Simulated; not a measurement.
# The band structure of 1T-GeF₂ monolayer in an electric field

1T-GeF₂ monolayer, with a = 3.564 Å in the plane. Computed with r²SCAN (a plane-wave cutoff of 500 eV and 24 × 24 × 1 k-points). The field stands at right angles to the layer. Each panel has its zero at its own valence-band top.

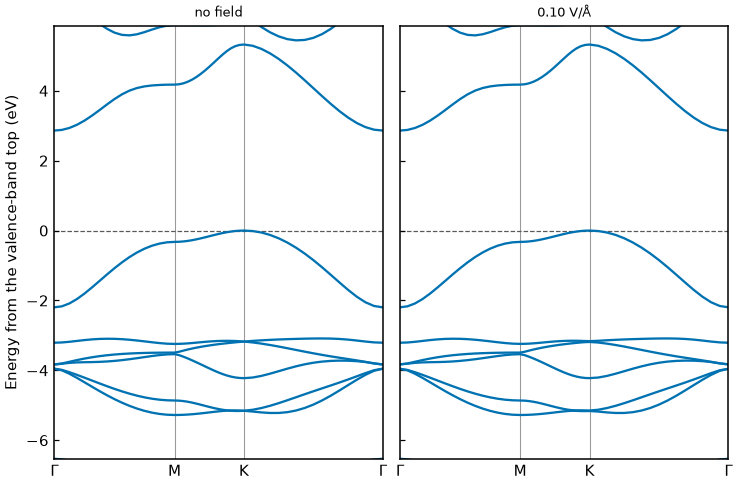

| field | gap on the path (eV) | smallest vertical gap (eV) | valence top | conduction bottom |
| --- | --- | --- | --- | --- |
| no field | 2.86 | 4.50 | K | Γ |
| 0.10 V/Å | 2.86 | 4.50 | K | Γ |

The gap on this path changes by less than 0.01 eV. Spin–orbit coupling isn't included.

Wall times of the underlying runs (r2SCAN-D4, GeF2, 3 atoms, k-mesh 24×24×1, cutoff 500 eV), all on 4 threads of Arm Neoverse V1, shared host:

| run | wall time |
| --- | --- |
| SCF, bands and DOS | 25 s |
| SCF and bands | 20 s |
